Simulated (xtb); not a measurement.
## Run report: C3H7Si (charge −1), optimise+frequencies calculation (part 2 of 2)

C3H7Si, charge −1, SMILES C=CC[SiH2-]; GFN1-xTB (xtb 6.7.1). The run did not end well.

Geometry of the input (Å):
```
C  -0.5776  1.7021  0.5252
C  0.1955  0.5671  0.8305
C  -0.0979  -0.6566  0.3693
Si 1.0098  -1.2298  -1.1875
H  -1.4052  1.5557  0.0046
H  -0.2321  2.6047  0.7987
H  1.1802  0.6966  1.3877
H  -1.1003  -0.7993  0.0661
H  0.0186  -1.5249  1.1468
H  0.5463  -0.1057  -2.1407
H  0.4034  -2.4825  -1.5564
```

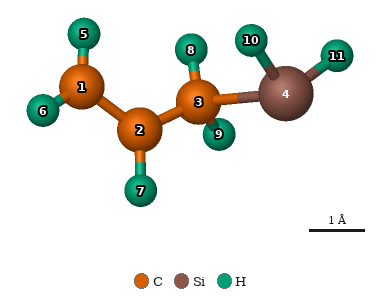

**Figure 1.** The structure (ball-and-stick view, seen at a tilt; atoms are numbered from 1 in the order of the input).

Log, continued
```
 132    -13.9199084  0.429937E+00  0.544E+00    1.05       1.0  T
 133    -14.3453543 -0.425446E+00  0.602E+00    0.87       1.0  T
 134    -14.2889600  0.563943E-01  0.593E+00    0.90       1.0  T
 135    -14.1839123  0.105048E+00  0.580E+00    0.94       1.0  T
 136    -14.4461617 -0.262249E+00  0.613E+00    0.84       1.0  T
 137    -14.2782466  0.167915E+00  0.592E+00    0.90       1.0  T
 138    -14.4916145 -0.213368E+00  0.619E+00    0.82       1.0  T
 139    -14.3670179  0.124597E+00  0.603E+00    0.87       1.0  T
 140    -14.5581077 -0.191090E+00  0.626E+00    0.80       1.0  T
 141    -14.4271429  0.130965E+00  0.610E+00    0.85       1.0  T
 142    -14.6521919 -0.225049E+00  0.637E+00    0.77       1.0  T
 143    -14.4557404  0.196451E+00  0.614E+00    0.84       1.0  T
 144    -14.7842922 -0.328552E+00  0.653E+00    0.72       1.0  T
 145    -14.4246045  0.359688E+00  0.610E+00    0.85       1.0  T
 146    -14.9951874 -0.570583E+00  0.676E+00    0.66       1.0  T
 147    -14.2590274  0.736160E+00  0.590E+00    0.91       1.0  T
 148    -15.3665754 -0.110755E+01  0.716E+00    0.55       1.0  T
 149    -13.8303377  0.153624E+01  0.532E+00    1.09       1.0  T
 150    -15.8454882 -0.201515E+01  0.765E+00    0.43       1.0  T
 151    -13.3329037  0.251258E+01  0.455E+00    1.31       1.0  T
 152    -15.7494428 -0.241654E+01  0.760E+00    0.44       1.0  T
 153    -13.8873947  0.186205E+01  0.544E+00    1.05       1.0  T
 154    -16.0944121 -0.220702E+01  0.790E+00    0.37       1.0  T
 155    -13.1617988  0.293261E+01  0.424E+00    1.40       1.0  T
 156    -15.4985034 -0.233670E+01  0.737E+00    0.50       1.0  T
 157    -14.9413481  0.557155E+00  0.676E+00    0.66       1.0  T
 158    -15.0132562 -0.719082E-01  0.681E+00    0.65       1.0  T
 159    -14.8288687  0.184388E+00  0.660E+00    0.71       1.0  T
 160    -15.1764463 -0.347578E+00  0.697E+00    0.60       1.0  T
 161    -14.7142296  0.462217E+00  0.646E+00    0.74       1.0  T
 162    -15.5155193 -0.801290E+00  0.732E+00    0.51       1.0  T
 163    -14.2818898  0.123363E+01  0.595E+00    0.90       1.0  T
 164    -16.1755276 -0.189364E+01  0.796E+00    0.36       1.0  T
 165    -13.4498408  0.272569E+01  0.477E+00    1.23       1.0  T
 166    -16.3184152 -0.286857E+01  0.815E+00    0.32       1.0  T
 167    -13.6795815  0.263883E+01  0.517E+00    1.12       1.0  T
 168    -16.4154247 -0.273584E+01  0.823E+00    0.31       1.0  T
 169    -13.5184460  0.289698E+01  0.491E+00    1.19       1.0  T
 170    -16.2329770 -0.271453E+01  0.808E+00    0.34       1.0  T
 171    -13.9807121  0.225226E+01  0.561E+00    0.99       1.0  T
 172    -16.4238072 -0.244310E+01  0.822E+00    0.31       1.0  T
 173    -13.4334533  0.299035E+01  0.476E+00    1.23       1.0  T
 174    -15.9924837 -0.255903E+01  0.786E+00    0.38       1.0  T
 175    -14.5885376  0.140395E+01  0.639E+00    0.76       1.0  T
 176    -15.9439195 -0.135538E+01  0.777E+00    0.40       1.0  T
 177    -13.8991481  0.204477E+01  0.546E+00    1.04       1.0  T
 178    -16.0141051 -0.211496E+01  0.784E+00    0.39       1.0  T
 179    -14.1556439  0.185846E+01  0.582E+00    0.93       1.0  T
 180    -16.1975663 -0.204192E+01  0.801E+00    0.35       1.0  T
 181    -13.8023886  0.239518E+01  0.533E+00    1.07       1.0  T
 182    -16.2229618 -0.242057E+01  0.806E+00    0.34       1.0  T
 183    -14.0337381  0.218922E+01  0.567E+00    0.97       1.0  T
 184    -16.3411642 -0.230743E+01  0.816E+00    0.32       1.0  T
 185    -13.7732859  0.256788E+01  0.530E+00    1.08       1.0  T
 186    -16.2536126 -0.248033E+01  0.810E+00    0.33       1.0  T
 187    -14.1381466  0.211547E+01  0.582E+00    0.93       1.0  T
 188    -16.3601301 -0.222198E+01  0.818E+00    0.32       1.0  T
 189    -13.7795943  0.258054E+01  0.531E+00    1.07       1.0  T
 190    -16.2128962 -0.243330E+01  0.807E+00    0.34       1.0  T
 191    -14.2965697  0.191633E+01  0.603E+00    0.86       1.0  T
 192    -16.3079130 -0.201134E+01  0.813E+00    0.33       1.0  T
 193    -13.8461009  0.246181E+01  0.541E+00    1.05       1.0  T
 194    -16.1791645 -0.233306E+01  0.804E+00    0.35       1.0  T
 195    -14.3774071  0.180176E+01  0.613E+00    0.83       1.0  T
 196    -16.2691942 -0.189179E+01  0.810E+00    0.33       1.0  T
 197    -13.9409547  0.232824E+01  0.554E+00    1.01       1.0  T
 198    -16.2094390 -0.226848E+01  0.806E+00    0.34       1.0  T
 199    -14.3464610  0.186298E+01  0.609E+00    0.84       1.0  T
 200    -16.3243123 -0.197785E+01  0.816E+00    0.32       1.0  T
 201    -13.9738278  0.235048E+01  0.559E+00    0.99       1.0  T
 202    -16.2954467 -0.232162E+01  0.815E+00    0.32       1.0  T
 203    -14.3008027  0.199464E+01  0.604E+00    0.86       1.0  T
 204    -16.4177419 -0.211694E+01  0.825E+00    0.30       1.0  T
 205    -13.9686284  0.244911E+01  0.559E+00    0.99       1.0  T
 206    -16.3605708 -0.239194E+01  0.821E+00    0.31       1.0  T
 207    -14.3169060  0.204366E+01  0.607E+00    0.85       1.0  T
 208    -16.4565050 -0.213960E+01  0.829E+00    0.30       1.0  T
 209    -13.9960292  0.246048E+01  0.563E+00    0.97       1.0  T
 210    -16.3549834 -0.235895E+01  0.821E+00    0.31       1.0  T
 211    -14.3925489  0.196243E+01  0.617E+00    0.82       1.0  T
 212    -16.4050811 -0.201253E+01  0.825E+00    0.30       1.0  T
 213    -14.0946413  0.231044E+01  0.577E+00    0.93       1.0  T
 214    -16.3069041 -0.221226E+01  0.817E+00    0.32       1.0  T
 215    -14.4545373  0.185237E+01  0.624E+00    0.80       1.0  T
 216    -16.3300462 -0.187551E+01  0.818E+00    0.32       1.0  T
 217    -14.2314480  0.209860E+01  0.595E+00    0.88       1.0  T
 218    -16.2916224 -0.206017E+01  0.815E+00    0.32       1.0  T
 219    -14.4558272  0.183580E+01  0.624E+00    0.80       1.0  T
 220    -16.3349484 -0.187912E+01  0.819E+00    0.32       1.0  T
 221    -14.3143446  0.202060E+01  0.606E+00    0.85       1.0  T
 222    -16.3602291 -0.204588E+01  0.822E+00    0.31       1.0  T
 223    -14.4127953  0.194743E+01  0.619E+00    0.81       1.0  T
 224    -16.4319212 -0.201913E+01  0.828E+00    0.30       1.0  T
 225    -14.3192957  0.211263E+01  0.607E+00    0.84       1.0  T
 226    -16.4796665 -0.216037E+01  0.833E+00    0.29       1.0  T
 227    -14.3662329  0.211343E+01  0.614E+00    0.82       1.0  T
 228    -16.5346721 -0.216844E+01  0.839E+00    0.28       1.0  T
 229    -14.3203288  0.221434E+01  0.608E+00    0.84       1.0  T
 230    -16.5393688 -0.221904E+01  0.839E+00    0.28       1.0  T
 231    -14.3840777  0.215529E+01  0.617E+00    0.81       1.0  T
 232    -16.5156515 -0.213157E+01  0.837E+00    0.28       1.0  T
 233    -14.4051749  0.211048E+01  0.619E+00    0.81       1.0  T
 234    -16.4349389 -0.202976E+01  0.830E+00    0.29       1.0  T
 235    -14.5095250  0.192541E+01  0.632E+00    0.77       1.0  T
 236    -16.3309653 -0.182144E+01  0.820E+00    0.31       1.0  T
 237    -14.5893059  0.174166E+01  0.642E+00    0.74       1.0  T
 238    -16.2232918 -0.163399E+01  0.810E+00    0.33       1.0  T
 239    -14.6965742  0.152672E+01  0.654E+00    0.71       1.0  T
 240    -16.1495872 -0.145301E+01  0.803E+00    0.35       1.0  T
 241    -14.7731206  0.137647E+01  0.662E+00    0.68       1.0  T
 242    -16.1302047 -0.135708E+01  0.801E+00    0.35       1.0  T
 243    -14.8256090  0.130460E+01  0.668E+00    0.67       1.0  T
 244    -16.1702746 -0.134467E+01  0.805E+00    0.34       1.0  T
 245    -14.8374858  0.133279E+01  0.670E+00    0.66       1.0  T
 246    -16.2652630 -0.142778E+01  0.814E+00    0.32       1.0  T
 247    -14.8089235  0.145634E+01  0.667E+00    0.67       1.0  T
 248    -16.4069618 -0.159804E+01  0.827E+00    0.30       1.0  T
 249    -14.7449114  0.166205E+01  0.660E+00    0.69       1.0  T
 250    -16.5820926 -0.183718E+01  0.844E+00    0.27       1.0  T

   *** convergence criteria cannot be satisfied within 250 iterations ***

         #    Occupation            Energy/Eh            Energy/eV
      -------------------------------------------------------------
         1        2.0000           -0.7384906             -20.0954
       ...           ...                  ...                  ...
         6        2.0000           -0.4858930             -13.2218
         7        2.0000           -0.4716025             -12.8330
         8        2.0000           -0.4434008             -12.0656
         9        2.0000           -0.4174909             -11.3605
        10        2.0000           -0.3931337             -10.6977
        11        2.0000           -0.3661442              -9.9633
        12        1.9893           -0.3385372              -9.2121 (HOMO)
        13        0.0107           -0.3286139              -8.9420 (LUMO)
        14                         -0.3056629              -8.3175
        15                         -0.2704891              -7.3604
        16                         -0.2132624              -5.8032
        17                         -0.1946497              -5.2967
       ...                                ...                  ...
        35                          1.2900101              35.1030
      -------------------------------------------------------------
                  HL-Gap            0.0099232 Eh            0.2700 eV
             Fermi-level           -0.3335756 Eh           -9.0771 eV

 SCC (total)                   0 d,  0 h,  0 min,  0.537 sec
 SCC setup                      ...        0 min,  0.000 sec (  0.033%)
 Dispersion                     ...        0 min,  0.000 sec (  0.013%)
 classical contributions        ...        0 min,  0.000 sec (  0.006%)
 integral evaluation            ...        0 min,  0.005 sec (  0.927%)
 iterations                     ...        0 min,  0.521 sec ( 97.056%)
 molecular gradient             ...        0 min,  0.010 sec (  1.906%)
 printout                       ...        0 min,  0.000 sec (  0.055%)

########################################################################
[ERROR] Program stopped due to fatal error
-3- Single point calculation terminated
-2- xtb_calculator_singlepoint: Electronic structure method terminated
-1- scf: Self consistent charge iterator did not converge
########################################################################
```

Standard error
```
ERROR STOP
Error termination. Backtrace:
abnormal termination of xtb
```

What the run reported

- outcome: not converged
- electrons treated: 24
- basis functions: 36
- HOMO: −9.21 eV
- LUMO: −8.94 eV
- wall time: 0.65 s
- peak memory: 0.071 GiB

What went wrong

Settings noted for this run: method = gfn1-xtb; task = optfreq; opt_level = normal; x = {}; partner = base. The run did not converge. Its last values aren't those of a finished run.

Hardware: one thread of Intel Xeon at 2.5 GHz (Skylake/Cascade Lake). The host was shared with other jobs.
